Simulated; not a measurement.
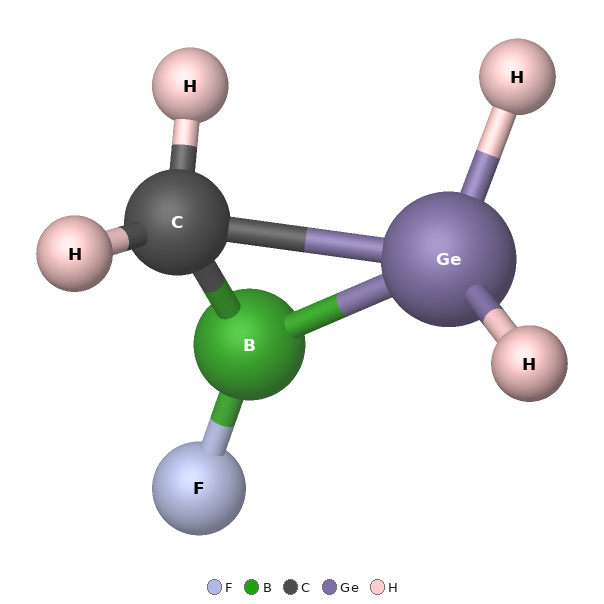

Starting geometry of the run.

Input:

```yaml
crystal:
  periodic: [false, false, false]
  atoms:
    - {symbol: F, position_ang: [-1.002428, 1.127492, 1.872939]}
    - {symbol: B, position_ang: [-0.542959, 0.743824, 0.702821]}
    - {symbol: C, position_ang: [0.805298, 0.597318, 0.085682]}
    - {symbol: Ge, position_ang: [-0.676409, -0.849858, -0.484001]}
    - {symbol: H, position_ang: [0.965647, 0.911212, -0.943964]}
    - {symbol: H, position_ang: [1.729282, 0.539090, 0.658259]}
    - {symbol: H, position_ang: [-0.590641, -0.842769, -2.011276]}
    - {symbol: H, position_ang: [-0.595688, -2.283510, 0.063739]}
basis:
  gaussian: {orbitals: def2-SVP}
hamiltonian: {xc: {name: BLYP}, dispersion: d4}
md: {timestep: 0.5 fs, n_steps: 20, ensemble: nve, temperature: 1000, initial_velocities: maxwell_boltzmann, seed: 822}
```

It was started with:

```sh
dft run in.yaml --threads 2 --pin off --events-out ev --progress --plain --max-ram 4352MiB
```

Output (its end):

```
mean field -61002.70202219 eV, -2241.8079501988 hartree, gradient 2.5e-5 eV, S^2 0.000000; 1 other end points of the search recorded, 0 dependent functions left out
the calculation of the forces begins
reference -61002.70233781 eV, -2241.8079617978 hartree; 28, 28 occupied and 66, 66 virtual orbitals, 1043 factors
md step    20: t =    10.00 fs  T =   617.8 K  F+E_penalty+E_count = -61003.00730906 eV  E_kin = 0.479112 eV  conserved = -61002.52819745 eV  (28 SCF iters, 3 dispersion substeps)
Total energy: -61003.00762469 eV, -2241.8191808836 hartree
Atom 0 at    -1.015205     1.165929     1.933694 Å, force     0.636726    -0.350691    -1.087418 eV/Å
Atom 1 at    -0.504888     0.808394     0.726541 Å, force    -0.630774    -0.163537     0.055018 eV/Å
Atom 2 at     0.849601     0.654130     0.097005 Å, force    -0.457157     0.026568     0.251347 eV/Å
Atom 3 at    -0.691655    -0.876374    -0.510721 Å, force     0.128843    -0.179225     1.094444 eV/Å
Atom 4 at     1.370165     0.979870    -0.798771 Å, force    -0.328252     0.332144    -0.679754 eV/Å
Atom 5 at     1.612422     0.510403     0.858280 Å, force     0.638436    -0.312826     0.633592 eV/Å
Atom 6 at    -0.885496    -1.103559    -2.038499 Å, force     0.358366     0.298530    -0.032285 eV/Å
Atom 7 at    -0.185346    -2.245959     0.136651 Å, force    -0.346189     0.349037    -0.234943 eV/Å
Dipole moment:     0.151447    -0.009915    -0.187819 e Å
```

The calculation finished and met its thresholds.

The run behind this (8 atoms in its input) took 33 s (wall time) on 2 threads of Arm Neoverse V2. The host was shared with other jobs. The program was a development build.
